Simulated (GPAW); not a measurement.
# W chain with a Si atom bridging one bond: current against bias, fitted and tested on a withheld row

System: W chain with a Si atom bridging one bond, 14 W and 1 Si in the cell. Cell as run: a = 9.000, b = 9.000, c = 31.700 Å, angles 90.0, 90.0, 90.0°, 15 atoms. From the study “The basis that the transmission of a W chain with a Si atom bridging one bond needs”.

Method: GPAW LCAO, PAW setups; Landauer transmission from Green's functions with principal layers (ASE), zero bias; GPAW LCAO, PAW setups; Landauer transmission from Green's functions with principal layers (ASE), zero bias (GPAW 26.7.0). Settings shared by all rows: DZP basis, PBE, grid spacing 0.2 Å, smearing width 0.1 eV, energies (-3, 3, 0.075) eV, broadening 0.0001 eV, 1×1×3 SCF mesh, 10 k-points along the leads, period 11.25 Å, temperature 300 K. The geometry was built from estimated bond lengths and not relaxed, so the numbers describe this model structure. The run had no spin polarisation, so a magnetic state, which chains and small molecules with open shells often have, wasn't tested. Spin-orbit coupling is left out, which matters for the heavy atoms here. The currents use the zero-bias T(E) throughout, which holds only while the bias is small against the distance to the nearest feature.

Current through one cell, from the zero-bias transmission. not self-consistent under bias; the bias window is split evenly.

Computed values, one withheld:

| bias (V) | current (μA) |
| --- | --- |
| 0.1 | 39.0 |
| 0.2 | 78.0 |
| 0.5 | ? |
| 1 | 385.4 |
| 1.5 | 559.0 |
| 2 | 712.9 |

What current should the row at bias = 0.5 V hold? Fit a suitable law to the other rows.

**Law.** With a transmission fixed at zero bias and a window split evenly, the current is odd in the bias: the first term is the conductance and the next ones follow the change of the transmission across the window. In symbols, I = c1 V + c3 V³ + c5 V⁵, with current in μA.

**Fit.** Least squares on 5 rows gives c1 = 394.722, c3 = -9.9228 and c5 = 0.08733.

```
bias (V)  computed     fit  computed − fit
     0.1      39.0   39.46           -0.46
     0.2      78.0   78.87           -0.87
       1     385.4  384.89            0.51
     1.5     559.0  559.26           -0.26
       2     712.9  712.86            0.04
```

In this fit the linear term is a conductance of 5.09 G₀ (G₀ = 77.48 μS).

**Prediction.** At bias = 0.5 V the law predicts 196.12 μA. The computed value is 194.7 μA, 1.42 below the prediction (0.7 % of it). The row lies between fitted rows, so this is an interpolation. The miss is 2.8 times the rms residual of the fit, 0.51.

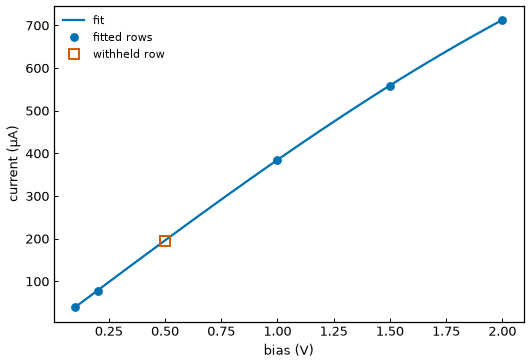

The rows, the fitted law and the withheld row.

The run (GPAW, transmission, PBE, LCAO, SiW14, 15 atoms, k-mesh 1×1×3, basis dzp, transverse mesh 1×1) took 3.2 min on 1 thread of Intel Xeon Platinum 8488C (Sapphire Rapids), shared host.

[Logs are printed without paths, hosts, clocks, repeated set-up lines and the standing remarks that a program may print on its own settings, such as how far it seeks lower states.]

[Hosts, paths, dates, database ids (printed as entryN), source tags and the programs' standing remarks are cut or masked in the printed files.]
